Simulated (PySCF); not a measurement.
Run report: SiCl₂, EPR calculation

System: SiCl₂, multiplicity 3.
Method: UKS BHandHLYP, IGLO-III on Cl Si, non-relativistic, mean-field spin-orbit, GIAO (PySCF 2.14.0).

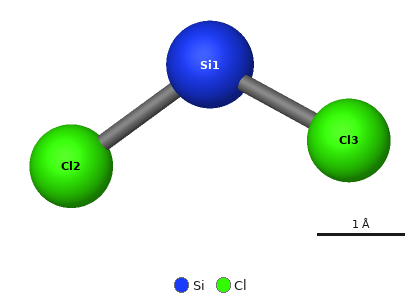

*The structure (ball-and-stick view, seen at a tilt; atoms are numbered from 1 in the order of the input).*

## Input file
```
{"job": {"kind": "epr", "xc": "BHandHLYP"}, "charge": 0, "multiplicity": 3}
Si     0.083220    -0.568132    -0.397920
Cl     0.477094     1.324286    -1.128290
Cl    -0.593817    -0.766454     1.543312
```

The first line tells a small driver script what to run in PySCF; the rest is the geometry in Å.

Run on 1 CPU thread, shared host.

Launch command:
```bash
OMP_NUM_THREADS=1 python <driver script> task.json out
```

## The program's output
```
UKS, coarse grid
  cycle   1  E = -1209.85503923  |g| = 2.56e-01
  cycle   2  E = -1209.86357820  |g| = 2.42e-01
  cycle   3  E = -1209.89526354  |g| = 3.50e-02
  cycle   4  E = -1209.89600290  |g| = 8.48e-03
  cycle   5  E = -1209.89614090  |g| = 2.51e-03
  cycle   6  E = -1209.89615519  |g| = 8.99e-04
  cycle   7  E = -1209.89615670  |g| = 3.33e-04
UKS, final grid
  cycle   1  E = -1209.89617062  |g| = 1.90e-04
  cycle   2  E = -1209.89617067  |g| = 1.43e-04
  cycle   3  E = -1209.89617069  |g| = 5.97e-05
  cycle   4  E = -1209.89617070  |g| = 2.42e-05
  cycle   5  E = -1209.89617070  |g| = 2.06e-06
E = -1209.89617070 Eh   <S^2> = 2.0051 (exact 2.0000)
g shifts (ppm)      1          2          3
  rmc          -200       -200       -200
  gc             41         35         20
  oz_so       -2048       2839       3034
  total       -2206       2674       2855
hyperfine (MHz)  atom isotope    a_iso     a_fc   dipolar eigenvalues
    0  29Si    -865.27    -866.77    -91.83     12.27     79.57
    1  35Cl      21.07      20.45    -23.45     -1.55     25.00
    2  35Cl      21.10      20.47    -23.45     -1.51     24.95
zero-field splitting (cm-1)  D = -0.6485  E = -0.0230  (spin-spin -0.2041, spin-orbit -0.7947)
```

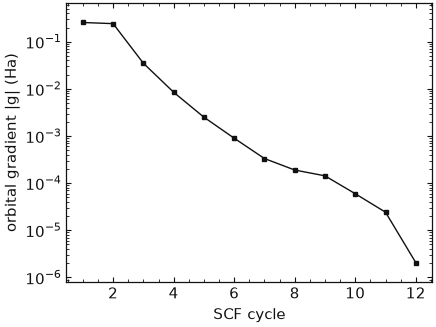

*Convergence of the self-consistent field: orbital gradient |g| against the SCF cycle.*

All cycles printed in the log are drawn one after another.

## Summary

```tsv
quantity	value
outcome	converged
total energy	−1209.896171 hartree
⟨S²⟩	2.005
isotropic g	2.0034
wall time	13 s
peak memory	0.5 GiB
```

Hardware: one thread of Arm Neoverse V1. The machine was shared with other jobs.
